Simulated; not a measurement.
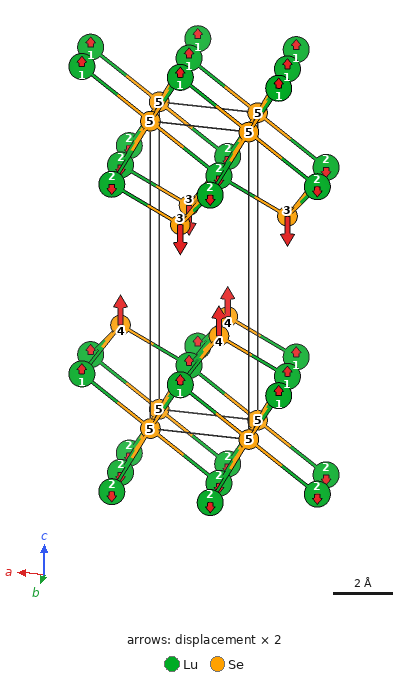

A relaxation of a crystal of Lu2Se3 (a generated structure, set up in P-3m1). The starting structure is drawn; red arrows show the displacements (the part carried along by the change of the cell is left out), magnified 2 times.

Style: ball-and-stick. Shown: the cell of the calculation, from a free direction.

The run lets cell and atoms move.

Computed with an electronic-structure code, Kohn-Sham DFT of a periodic cell, PBEsol, built-in PAW.

Input
```yaml
crystal:
  lattice:
    - [4.05058, 0.0, 0.0]
    - [-2.02529, 3.50791, 0.0]
    - [0.0, 0.0, 10.6052]
  atoms:
    - { symbol: Lu, position: [0.66667, 0.33333, 0.17519] }
    - { symbol: Lu, position: [0.33333, 0.66667, 0.82481] }
    - { symbol: Se, position: [0.66667, 0.33333, 0.69599] }
    - { symbol: Se, position: [0.33333, 0.66667, 0.30401] }
    - { symbol: Se, position: [0.0, 0.0, 0.0] }
hamiltonian:
  xc: pbesol
  pseudopotentials: { kind: paw }
kpoints:
  mp_grid: { grid: [6, 6, 3] }
scf:
  occupations: { method: fermi_dirac, width: 0.05 }
output:
  forces: true
  stress: true
  eigenvalues: true
  write_density: true
  write_potential: true
  elf: true
  volumetric_format: npy
relax:
  f_tol: 0.01
  max_steps: 40
  cell: { stress_tol: 0.05, p_target: 20.0 }
```

Launched with:
```bash
dft run input.yaml --threads 2 --pin off --max-ram 5632MiB --backend cpu --events-out ev --progress --plain --runs-dir out
```

Describe the change and its energy.

The largest moves relative to the cell, 0.53 Å, are those of Se3 and Se4. Se4 goes along +c. By element the largest moves are Se 0.53 Å, Lu 0.19 Å. Cell: a = b 4.051 → 3.683 Å (−9.1 %), c 10.605 → 8.538 Å (−19.5 %). Volume −33.4 %. Near-neighbour distances that change, for instance: Se3–Se4 4.770 → 3.119 Å, Lu1–Se5 2.987 → 2.712 Å, Lu1–Se4 2.708 → 2.571 Å. Among the angles between lasting bonds that change: Se4–Lu1–Se4 96.8° → 91.5°, Lu1–Se4–Lu1 96.8° → 91.5°, Se4–Lu1–Se5 171.8° → 175.8°. The space group stays P-3m1 (No. 164). After 8 accepted moves (10 points after the start) the energy has risen by 281 meV per atom. With the target pressure of 20 GPa, the enthalpy E + pV changes by −977 meV per atom. The largest force component goes from 0.27 to 0.0017 eV/Å. Pressure: −2.41 GPa at the start and 19.98 GPa at the end. The line search rejected the trial step at point 8 of the run. The SCF was repeated once at an unchanged geometry on a basis and grid sized afresh for the cell, which shifted the energy by 1.1 meV per atom at most. Cost: 2.2 min on 2 threads of Arm Neoverse N1, with other jobs on the host, peak memory 0.59 GiB.

Limits of the set-up: layers or molecules are held without a dispersion correction, so their spacing is unreliable.
